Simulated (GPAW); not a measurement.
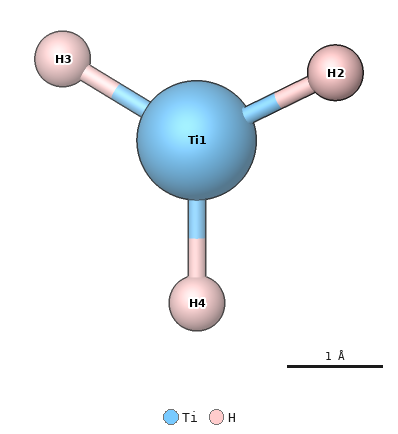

*The input geometry (ball-and-stick view, seen at an oblique angle; atoms are numbered from 1 in the order of the input). Sticks mark near contacts.*

# Run report: TiH3, optimise calculation

The run: optimise calculation of TiH3, multiplicity 2, SMILES [H][Ti]([H])[H]. Method and program: BP86/real-space grid, UKS, dispersion D4, scalar-relativistic datasets (GPAW 26.7.0).

The run did not end well. The atoms were displaced at random from an optimised geometry.

**Input (H3Ti.py)**
```python
from ase.calculators.mixing import SumCalculator
from ase.io import read, write
from ase.optimize.sciopt import SciPyFminCG
from dftd4.ase import DFTD4
from gpaw import GPAW, setup_paths
from gpaw.atom.configurations import parameters
from gpaw.atom.generator import Generator

# Geometry
system = read("H3Ti.xyz")
system.center(vacuum=4.5)
system.set_initial_magnetic_moments([1.0, 0.0, 0.0, 0.0])

# Generate the setups first
for symbol in ["H", "Ti"]:
    Generator(symbol, xcname="GGA_X_B88+GGA_C_P86", scalarrel=True, nofiles=True, txt=None).run(**parameters[symbol])
setup_paths.insert(0, ".")

# Ground state
gpaw_calc = GPAW(mode="fd",
                 h=0.18,
                 xc="GGA_X_B88+GGA_C_P86",
                 occupations={"name": "fermi-dirac", "width": 0.01, "fixmagmom": True},
                 eigensolver="davidson",
                 maxiter=100,
                 symmetry="off",
                 txt="-")
system.calc = SumCalculator([DFTD4(method="BP86"), gpaw_calc])

opt = SciPyFminCG(system, trajectory="H3Ti.traj")
converged = opt.run(fmax=0.05, steps=100)
print("Converged:", converged)
print(f"Final energy = {system.get_potential_energy():.5f} eV")
print(f"r(H2-Ti0): {system.get_distance(2, 0):.4f} Ang")
print(f"r(H1-Ti0): {system.get_distance(1, 0):.4f} Ang")
write("relaxed.xyz", system)
```

**File H3Ti.xyz**
```
4

Ti     0.011361     0.037325    -0.015858
H      1.729788    -0.077099     0.024648
H     -0.848102     1.486662    -0.038511
H     -0.867638    -1.449030    -0.019369
```

Launch command:
```bash
OMP_NUM_THREADS=1 python H3Ti.py
```

**Log**
```
__  _  _
 | _ |_)|_||  |
 |__||  | ||/\| - 26.7.0

units:  Angstrom and eV
cores:  1
OpenMP: False

Versions:
  Python: 3.12.14
  ASE:    3.29.0
  Numpy:  2.5.5
  Scipy:  1.18.1
  Libxc:  7.0.0

        _gpaw.cpython-312-aarch64-linux-gnu.so

Input parameters:
  mode=FD(),
  eigensolver=Davidson(niter=2),
  h=0.18,
  maxiter=100,
  occupations=Occupations(name='fermi-dirac', width=0.01, fixmagmom=True),
  symmetry=Symmetry(point_group=False, time_reversal=False),
  xc=XC(name='GGA_X_B88+GGA_C_P86')

Diagonalizing LCAO Hamiltonian
Converting LCAO to fd mode
        .---------------------------.
       /|                           |
      / |                           |
     /  |                           |
    /   |                           |
   /    |                           |
  /     |                           |
 *      |                           |
 |      |       H                   |
 |      |        Ti   H             |
 |      |      H                    |
 |      .---------------------------.
 |     /                           /
 |    /                           /
 |   /                           /
 |  /                           /
 | /                           /
 |/                           /
 *---------------------------*

Atoms  # Å, Bohr magnetons
|   | symbol |        x |        y |        z |    initial magnetic moments |
|---|--------|----------|----------|----------|-----------------------------|
| 0 |     Ti | 5.378999 | 5.986355 | 4.522653 | ( 0.0000,  0.0000,  1.0000) |
| 1 |      H | 7.097426 | 5.871931 | 4.563159 | ( 0.0000,  0.0000,  0.0000) |
| 2 |      H | 4.519536 | 7.435692 | 4.500000 | ( 0.0000,  0.0000,  0.0000) |
| 3 |      H | 4.500000 | 4.500000 | 4.519142 | ( 0.0000,  0.0000,  0.0000) |

Unit cell  # Å
| periodic |         x |         y |        z |   lengths |    angles |
|----------|-----------|-----------|----------|-----------|-----------|
|       no | 11.597426 |  0.000000 | 0.000000 | 11.597426 | 90.000000 |
|       no |  0.000000 | 11.935692 | 0.000000 | 11.935692 | 90.000000 |
|       no |  0.000000 |  0.000000 | 9.063159 |  9.063159 | 90.000000 |

Number of symmetries: 1
Symmetry operations  # r_c * U_cc + t_c -> r_c
|   | kind |            matrix            |
|---|------|------------------------------|
| 0 |  E   |  1, 0, 0,  0, 1, 0,  0, 0, 1 |

BZ-sampling:
  Number of BZ points: 1
  Number of IBZ points: 1

  Monkhorst-Pack size: [1, 1, 1]
  Monkhorst-Pack shift: [0, 0, 0]

K-points  # in reciprocal-cell coordinates
|   |                                coordinates |     weight |
|---|--------------------------------------------|------------|
| 0 | (  0.00000000,   0.00000000,   0.00000000) | 1.00000000 |

Uniform wave function grid shape: (np.int64(63), np.int64(67), np.int64(51))
Spin-components: 2 (collinear spins)
Bands:           14
Projectors:      15
Spin-degeneracy: 1
Datatype:        float64

  Storage: CPU
  Wave functions: 48_220_704 bytes (48_220_704 per core)

Parallelization:
  kpt:    1
  domain: 1
  band:   1

Density:
  Valence electrons: 15.0
  Components: 2
  Grid points: [64 68 52]
  Charge: 0.0  # |e|

Potential:
  Grid points: [64 68 52]

species:
  Ti:
    name:    Titanium
    Z:       22.0
    valence: 12
    core:    10
    charge:  0.0  # [|e|]
    file:    Ti.GGA_X_B88+GGA_C_P86
    compensation charges:
      type: gauss
      rc: 0.38  # [Å]
      lmax: 2
    cutoffs:
      filter: 2.23  # [Å]
      core: 1.02  # [Å]
    projectors
    | kind |    occ | energy [eV] | rcut [Å] |
    |------|--------|-------------|----------|
    |   3s |  2.000 |     -62.695 |    1.270 |
    |   4s |  2.000 |      -4.606 |    1.270 |
    |   3p |  6.000 |     -38.943 |    1.058 |
    |   4p |  0.000 |      -1.556 |    1.058 |
    |   3d |  2.000 |      -4.386 |    1.058 |
    |    d |        |      22.825 |    1.058 |

    Using partial waves for Ti as LCAO basis

  H:
    name:    Hydrogen
    Z:       1.0
    valence: 1
    core:    0
    charge:  0.0  # [|e|]
    file:    H.GGA_X_B88+GGA_C_P86
    compensation charges:
      type: gauss
      rc: 0.15  # [Å]
      lmax: 2
    cutoffs:
      filter: 0.85  # [Å]
      core: 0.53  # [Å]
    projectors
    | kind |    occ | energy [eV] | rcut [Å] |
    |------|--------|-------------|----------|
    |   1s |  1.000 |      -6.636 |    0.476 |
    |    s |        |      20.576 |    0.476 |
    |    p |        |       0.000 |    0.476 |

    Using partial waves for H as LCAO basis

Reference energy: -23271.315149  # eV

eigensolver:
  Davidson
  Converge bands: occupied
  niter=2

density mixing:
  MSR1-Mixer
  Pratt-step length: 0.05
  Maximum mixing coefficient: 0.75
  Old densities: 10
  SVD Regularization: 0.005
  Good broyden scale: 1.0
  Trust region scale: 1.0
  Backstep threshold: 4.0
  History deletion threshold: 6.0
  Fourier metric: weight=20.0, sigma=0.015

occupation numbers:
  Fixed magnetic moment: 1.000
  Fermi-Dirac:
    width: 0.0100  # eV

FastPoissonSolver using
    Stencil: 6*3+1=19 point O(h^6) finite-difference Laplacian
    FFT axes: []
    FST axes: [np.int64(2), np.int64(0), np.int64(1)]

xc functional:
  name: GGA_X_B88+GGA_C_P86 with 2 nearest neighbor stencil
interpolation: tri-quintic # 5. degree polynomial

Initialization done in: 2.273 s

convergence criteria:
- Maximum [total energy] change in last 3 cyles: 0.0005 eV / valence electron
- Maximum integral of absolute [dens]ity change: 0.0001 electrons / valence electron
- Maximum integral of absolute [eigenst]ate change: 4e-08 eV^2 / valence electron
maximum number of iterations: 100

SCF iterations
|iter     |     time |      energy | eigst |  dens |  magmom |
|---------|----------|-------------|-------|-------|---------|
|iter:   1| 00:00:03 |  -14.618164 | +0.56 |       |  +1.0029|
|iter:   2| 00:00:05 |  -14.323033 | -0.46 | -0.61 |  +1.0027|
|iter:   3| 00:00:07 | -219.564898 | +3.32 | -0.63 |  +1.0007|
|iter:   4| 00:00:09 |   -5.261122 | +1.62 | +0.04 |  +1.0009|
|iter:   5| 00:00:11 |-214880.735133 | +7.87 | -0.69 |  +1.0004|
|iter:   6| 00:00:13 |-1007944.007602 | +9.34 | +0.37 |  +0.9991|
|iter:   7| 00:00:15 |-9009432.014089 |+11.56 | +0.45 |  +0.9994|
|iter:   8| 00:00:17 |-4604767.753788 |+10.87 | +0.41 |  +0.9989|
|iter:   9| 00:00:19 |-8939068.302845 |+11.55 | +0.43 |  +0.9987|
|iter:  10| 00:00:21 |-4563723.676529 |+10.83 | +0.43 |  +0.9984|
|iter:  11| 00:00:23 |-10488846.692906 |+11.72 | +0.44 |  +0.9985|
|iter:  12| 00:00:25 |-9281601.941082 |+11.61 | +0.44 |  +0.9984|
|iter:  13| 00:00:27 |-16362009.656764 |+12.47 | +0.43 |  +0.9985|
|iter:  14| 00:00:28 |-10026204.742598 |+11.66 | +0.44 |  +0.9983|
|iter:  15| 00:00:30 |-10976249.837556 |+11.82 | +0.43 |  +0.9985|
|iter:  16| 00:00:32 |-3556066.228835 |+10.70 | +0.44 |  +0.9987|
|iter:  17| 00:00:34 |-2179546.752227 |+10.26 | +0.46 |  +0.9990|
|iter:  18| 00:00:36 |-1724196.294912 |+10.10 | +0.46 |  +0.9991|
|iter:  19| 00:00:39 |-1706137.211996 | +9.90 | +0.46 |  +0.9992|
|iter:  20| 00:00:41 |  217.759035 | +3.64 | +0.47 |  +1.0011|
|iter:  21| 00:00:43 |-6943548.057737 |+11.23 | +0.06 |  +1.0007|
|iter:  22| 00:00:45 |-7823640.869566 |+11.29 | +0.45 |  +1.0014|
|iter:  23| 00:00:47 |-8354455.950293 |+11.59 | +0.46 |  +1.0016|
|iter:  24| 00:00:49 |-13213498.245941 |+12.04 | +0.45 |  +1.0013|
|iter:  25| 00:00:51 |-34895870.741963 |+12.67 | +0.46 |  +1.0017|
|iter:  26| 00:00:53 |-24750621.365928 |+12.23 | +0.47 |  +1.0014|
|iter:  27| 00:00:55 |-21176026.922828 |+12.02 | +0.47 |  +1.0014|
|iter:  28| 00:00:57 |-48117041.492785 |+12.53 | +0.48 |  +1.0015|
|iter:  29| 00:00:59 |-241451860.057456 |+13.81 | +0.48 |  +1.0037|
|iter:  30| 00:01:01 |-581158521.563716 |+14.63 | +0.49 |  +1.0047|
|iter:  31| 00:01:03 |-817120054.633559 |+14.87 | +0.49 |  +1.0073|
|iter:  32| 00:01:05 |-1105742071.975491 |+14.92 | +0.53 |  +1.0102|
|iter:  33| 00:01:07 |-1183197963.039739 |+14.88 | +0.59 |  +1.0108|
|iter:  34| 00:01:09 |-1571531108.292674 |+15.47 | +0.60 |  +1.0115|
|iter:  35| 00:01:11 |-2279444866.283969 |+15.90 | +0.61 |  +1.0105|
|iter:  36| 00:01:13 |-2797921223.977026 |+16.12 | +0.61 |  +1.0101|
|iter:  37| 00:01:15 |-3023097000.072791 |+16.24 | +0.61 |  +1.0092|
|iter:  38| 00:01:17 |-2379365575.297790 |+16.01 | +0.62 |  +1.0038|
|iter:  39| 00:01:19 |-1534547071.939902 |+15.48 | +0.55 |  +1.0007|
|iter:  40| 00:01:21 |-1050433843.967791 |+15.11 | +0.51 |  +0.9994|
|iter:  41| 00:01:23 |-409649922.842807 |+14.61 | +0.53 |  +0.9962|
|iter:  42| 00:01:25 |-184254150.753170 |+14.13 | +0.51 |  +0.9955|
|iter:  43| 00:01:28 |-77149913.304963 |+13.47 | +0.51 |  +0.9979|
|iter:  44| 00:01:30 |-43964411.096027 |+13.10 | +0.49 |  +0.9991|
|iter:  45| 00:01:32 |-15223852.544041 |+12.09 | +0.46 |  +0.9992|
|iter:  46| 00:01:34 |-13563064.714317 |+12.04 | +0.48 |  +0.9996|
|iter:  47| 00:01:36 |-9644290.929574 |+11.64 | +0.46 |  +0.9996|
|iter:  48| 00:01:38 |-33244199.856122 |+12.60 | +0.47 |  +0.9994|
|iter:  49| 00:01:40 |-60146333.994244 |+13.25 | +0.48 |  +0.9994|
|iter:  50| 00:01:42 |-71408687.059991 |+13.33 | +0.47 |  +0.9992|
|iter:  51| 00:01:44 |-25959435.509633 |+12.55 | +0.48 |  +0.9993|
|iter:  52| 00:01:46 |-217297117.781568 |+14.36 | +0.48 |  +1.0001|
|iter:  53| 00:01:48 |-844238853.395655 |+15.59 | +0.44 |  +1.0001|
|iter:  54| 00:01:50 |-909400629.319659 |+15.60 | +0.49 |  +1.0002|
|iter:  55| 00:01:52 |-403184621.168144 |+14.84 | +0.51 |  +1.0003|
|iter:  56| 00:01:57 |-325272407.582395 |+14.54 | +0.53 |  +1.0003|
|iter:  57| 00:02:01 |-169927369.383470 |+14.06 | +0.54 |  +1.0002|
|iter:  58| 00:02:03 |-37434848.753396 |+12.71 | +0.53 |  +1.0001|
|iter:  59| 00:02:05 |-23596125.560282 |+12.39 | +0.49 |  +0.9999|
|iter:  60| 00:02:07 |-6871127.613516 |+11.44 | +0.49 |  +0.9999|
|iter:  61| 00:02:09 |-14592191.896289 |+11.91 | +0.49 |  +0.9999|
|iter:  62| 00:02:11 |-14030236.010827 |+11.90 | +0.49 |  +1.0000|
|iter:  63| 00:02:13 |-131121600.308080 |+13.95 | +0.51 |  +1.0000|
|iter:  64| 00:02:16 |-172945150.805554 |+14.42 | +0.47 |  +0.9999|
|iter:  65| 00:02:19 |-424129112.738077 |+14.94 | +0.46 |  +0.9998|
|iter:  66| 00:02:21 |-31718531.717116 |+12.85 | +0.47 |  +0.9999|
|iter:  67| 00:02:23 |-16172055.106474 |+12.03 | +0.49 |  +0.9999|
|iter:  68| 00:02:25 |-32152019.390828 |+12.68 | +0.50 |  +0.9999|
|iter:  69| 00:02:27 |-53011283.457897 |+13.17 | +0.51 |  +0.9999|
|iter:  70| 00:02:29 |-39052173.622733 |+12.96 | +0.50 |  +0.9999|
|iter:  71| 00:02:31 |-182642098.850723 |+14.33 | +0.49 |  +0.9999|
|iter:  72| 00:02:33 |-494310789.800736 |+15.14 | +0.48 |  +0.9999|
|iter:  73| 00:02:35 |-358235891.586270 |+14.62 | +0.50 |  +0.9999|
|iter:  74| 00:02:37 |-493194173.425722 |+14.76 | +0.51 |  +0.9999|
|iter:  75| 00:02:39 |-345584615.242245 |+14.59 | +0.55 |  +0.9999|
|iter:  76| 00:02:42 |-86438234.056199 |+13.59 | +0.55 |  +0.9999|
|iter:  77| 00:02:44 |-8728476.570119 |+11.50 | +0.54 |  +0.9999|
|iter:  78| 00:02:46 |-16116477.315205 |+11.88 | +0.51 |  +0.9999|
|iter:  79| 00:02:48 |-17069066.718313 |+12.25 | +0.53 |  +0.9999|
|iter:  80| 00:02:51 |-29633077.550149 |+12.60 | +0.52 |  +0.9999|
|iter:  81| 00:02:53 |-65659956.012150 |+13.30 | +0.52 |  +0.9999|
|iter:  82| 00:02:55 |-203275136.075835 |+14.71 | +0.52 |  +0.9999|
|iter:  83| 00:02:57 |-264767024.479213 |+14.83 | +0.49 |  +0.9999|
|iter:  84| 00:02:59 |-108561485.251450 |+13.89 | +0.49 |  +0.9999|
|iter:  85| 00:03:01 |-34486410.346691 |+12.57 | +0.49 |  +0.9999|
|iter:  86| 00:03:03 |-43145119.478875 |+12.93 | +0.51 |  +0.9999|
|iter:  87| 00:03:05 |-133436094.076166 |+13.96 | +0.52 |  +0.9999|
|iter:  88| 00:03:07 |-67537638.696268 |+13.55 | +0.51 |  +1.0000|
|iter:  89| 00:03:09 |-104015707.161247 |+13.91 | +0.51 |  +1.0000|
|iter:  90| 00:03:11 |-9820795.703780 |+11.65 | +0.50 |  +1.0000|
|iter:  91| 00:03:13 |-23830407.335136 |+12.49 | +0.51 |  +1.0000|
|iter:  92| 00:03:15 |-9147499.020797 |+11.51 | +0.52 |  +1.0000|
|iter:  93| 00:03:17 |-22978728.575820 |+12.40 | +0.53 |  +1.0000|
|iter:  94| 00:03:19 |-125893341.138009 |+13.92 | +0.54 |  +1.0000|
|iter:  95| 00:03:21 |-753516225.767415 |+15.57 | +0.52 |  +1.0000|
|iter:  96| 00:03:23 |-733566476.140150 |+15.13 | +0.52 |  +1.0000|
|iter:  97| 00:03:25 |-694475955.397983 |+15.38 | +0.52 |  +1.0000|
|iter:  98| 00:03:27 |-671878989.228173 |+15.39 | +0.52 |  +1.0000|
|iter:  99| 00:03:29 |-597961034.398775 |+15.06 | +0.54 |  +1.0000|
|iter: 100| 00:03:32 |-608663322.160687 |+15.05 | +0.56 |  +1.0000|
gpaw.KohnShamConvergenceError
```

**What the run reported**

- outcome: not converged
- hardware: 1 thread of Arm Neoverse V1, 24 GiB of memory available, shared host
- wall time: 3.6 min
- peak memory: 0.79 GiB

The run did not converge. Its last values are not results. Further notes kept with the run: datasets made with stock radii, not tested.
